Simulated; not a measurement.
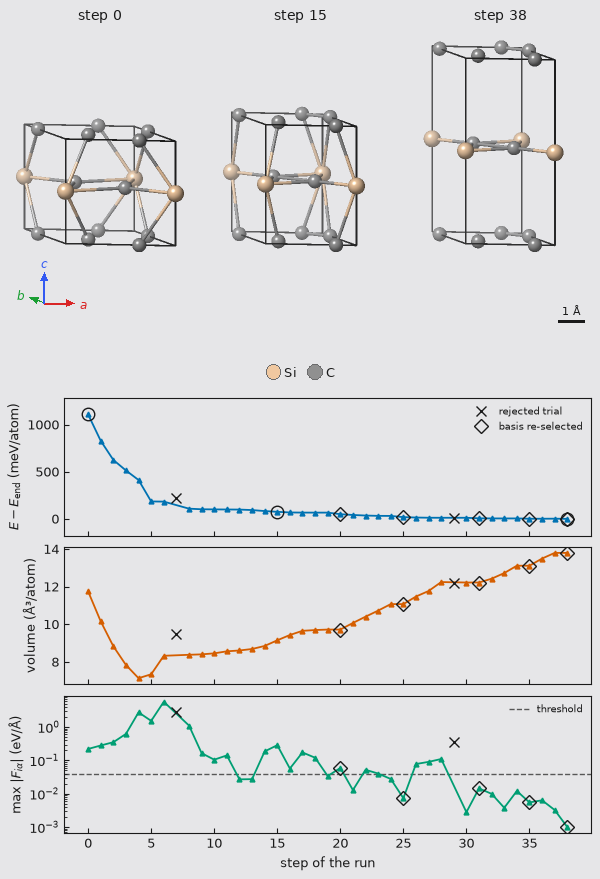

Frames of a relaxation of a crystal of SiC$_{5}$ (a generated structure, set up in P-62m) (coarse preliminary run), marked on the history of the run. Style: ball-and-stick. Shown: the cell of the calculation, slightly off an axis.

All numbers below come from DFT PBE, scalar-relativistic, plane waves, PAW. Settings: plane-wave cutoff 420 eV; k-point mesh 6 × 6 × 4; occupations gaussian; smearing width 0.1 eV; no spin polarisation; cell and atoms relaxed; force threshold 0.04 eV/Å; at most 70 steps.

Describe the path.

Answer. The largest moves relative to the cell, 0.37 Å, are those of C atoms. Si stays in place. Cell: a = b 4.406 → 3.585 Å (−18.6 %), c 4.193 → 7.436 Å (+77.4 %). Volume +17.4 %. Near-neighbour distances that change, for instance: C–Si 2.549 → 3.805 Å, C–C 2.512 → 1.399 Å, C–C 2.544 → 2.070 Å, C–Si 2.544 → 2.070 Å. New near contacts form: C–C (2.51 → 1.40 Å). The space group stays P-62m (No. 189). Over 31 accepted moves (38 points after the start) the energy falls by 1109 meV per atom. The largest force component goes from 0.22 to 0.001 eV/Å. Pressure: −29.01 GPa at the start and 0.04 GPa at the end. The line search rejected the trial steps at points 7, 29 of the run, counted from 0. At 5 points the geometry stayed and the basis and grid were re-selected for the new cell (energy shift of 16.6 meV per atom at most each time). The run took 2.5 min on 1 thread of Intel(R) Xeon(R) Processor @ 2.70GHz, on a shared host, peak memory 0.37 GiB. Energy changes below include the shifts from bases selected anew. From step 0 to 15: C atoms move most (0.38 Å), volume −22.1 %, energy −1034 meV per atom. From step 15 to 38: volume +50.8 %, energy −74.9 meV per atom.

| step | E − E(0), meV/atom | largest force component, eV/Å | pressure, GPa | volume, Å³/atom | note |
| --- | --- | --- | --- | --- | --- |
| 0 | 0.00 | 0.2207 | -29.01 | 11.747 |  |
| 1 | -280.12 | 0.2805 | -25.91 | 10.154 |  |
| 2 | -482.99 | 0.3519 | -18.86 | 8.832 |  |
| 3 | -594.66 | 0.6244 | -4.81 | 7.836 |  |
| 4 | -695.91 | 2.7559 | 15.09 | 7.135 |  |
| 5 | -923.73 | 1.5335 | 18.97 | 7.343 |  |
| 6 | -925.27 | 5.7261 | 15.81 | 8.325 |  |
| 7 | -885.47 | 2.9189 | -18.62 | 9.503 | rejected |
| 8 | -1000.18 | 1.1102 | -2.45 | 8.379 |  |
| 9 | -1006.68 | 0.1650 | 0.36 | 8.402 |  |
| 10 | -1007.96 | 0.1053 | 1.01 | 8.455 |  |
| 11 | -1009.02 | 0.1415 | 0.59 | 8.563 |  |
| 13 | -1015.10 | 0.0275 | 0.88 | 8.686 |  |
| 14 | -1025.63 | 0.1864 | 2.22 | 8.849 |  |
| 16 | -1040.55 | 0.0571 | 0.60 | 9.431 |  |
| 17 | -1041.89 | 0.1737 | 0.72 | 9.653 |  |
| 19 | -1042.22 | 0.0341 | -0.20 | 9.720 |  |
| 20 | -1058.86 | 0.0594 | 1.07 | 9.720 | same geometry, new basis |
| 22 | -1073.17 | 0.0525 | 0.73 | 10.405 |  |
| 23 | -1076.61 | 0.0404 | 0.58 | 10.728 |  |
| 25 | -1090.05 | 0.0074 | 1.19 | 11.073 | same geometry, new basis |
| 26 | -1094.33 | 0.0780 | 0.69 | 11.476 |  |
| 28 | -1096.86 | 0.1104 | -0.41 | 12.245 |  |
| 29 | -1096.60 | 0.3538 | 0.73 | 12.210 | rejected |
| 31 | -1102.91 | 0.0145 | 0.52 | 12.221 | same geometry, new basis |
| 32 | -1103.69 | 0.0100 | 0.39 | 12.424 |  |
| 34 | -1103.81 | 0.0121 | 0.03 | 13.113 |  |
| 35 | -1107.07 | 0.0055 | 0.12 | 13.113 | same geometry, new basis |
| 37 | -1106.51 | 0.0033 | 0.00 | 13.796 |  |
| 38 | -1108.55 | 0.0010 | 0.04 | 13.796 | same geometry, new basis |

Limits of the set-up: the k-point mesh may be coarse for a cell with partly filled bands.
